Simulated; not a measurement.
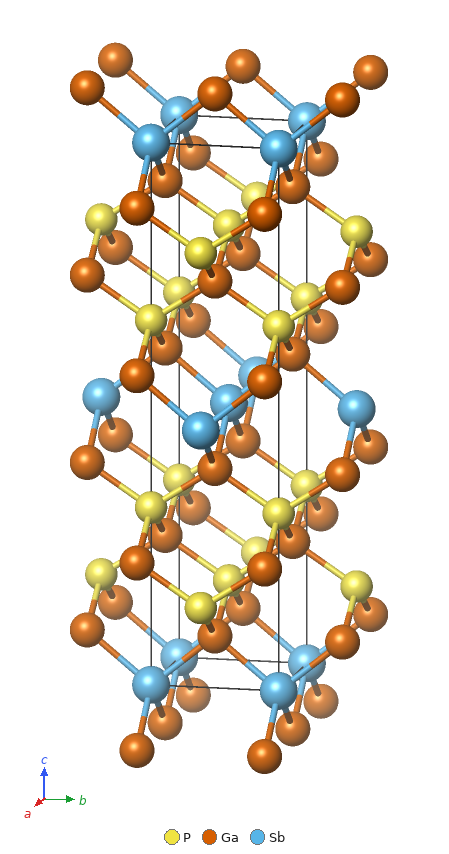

Structure drawing (ball-and-stick), viewed slightly off an axis. The wireframe shows the conventional unit cell. Periodic images bonded to atoms of the box are shown as well.

Ga3SbP2, space group I-4m2 (No. 119), a = 4.013 Å, b = 4.013 Å, c = 17.049 Å, α = 90.00°, β = 90.00°, γ = 90.00°. It derives from a structure type filled with these elements by a generator (whether the compound takes this form wasn't checked). Earlier steps of the study may have refined or changed the cell and positions. It was run through an electronic-structure code as a DFT input.

This one geometry was computed with an electronic-structure code (DFT, plane waves, PAW) at five levels of theory: PBE0, r2SCAN, PBE, HSE06 and PBE with spin-orbit coupling. It was relaxed beforehand with r2SCAN.

### Which level gives the highest pressure at this volume, and what does that say about its equilibrium volume?

Highest: PBE (2.2 GPa) and PBE with spin-orbit coupling (2.2 GPa), which points to the largest equilibrium volume. Lowest, with the smallest volume: PBE0 (0.2 GPa), r2SCAN (0.0 GPa) and HSE06 (0.4 GPa). Levels within 0.5 GPa of each other can't be told apart.

### How does the band gap change with the level of theory?

PBE with spin-orbit coupling: a gap of 0.34 eV, direct; PBE: a gap of 0.49 eV, direct; r2SCAN: a gap of 0.83 eV, direct; HSE06: a gap of 1.21 eV, direct; PBE0: a gap of 1.82 eV, direct.

### Collect the results in a table.

| level | cutoff (eV) | k-mesh of the run's cell | gap (eV) | pressure (GPa) |
| --- | --- | --- | --- | --- |
| PBE0 | 420 | 6×6×6 | 1.82 | 0.2 |
| r2SCAN | 500 | 10×10×10 | 0.83 | 0.0 |
| PBE | 420 | 10×10×10 | 0.49 | 2.2 |
| HSE06 | 420 | 6×6×6 | 1.21 | 0.4 |
| PBE with spin-orbit coupling | 420 | 10×10×10 | 0.34 | 2.2 |

Gaps are taken on the k-mesh, the band path or extra points of each run.

Time and hardware: 5 timed runs behind this (inputs of 6 atoms) took 28 s to 8.9 min of wall time each (median 2.1 min), on 4 threads of Arm Neoverse V1. For example: PBE band structure, 28 s; r2SCAN single point, 40 s; HSE06 single point, 8.4 min; PBE0 single point, 8.9 min. Launch command: `dft run input.yaml --threads 4 --pin off --max-ram 6451MiB --backend cpu --events-out ev --progress --plain --runs-dir out`. This isn't a like-for-like benchmark. The hosts were shared with other jobs. The program was a development build.
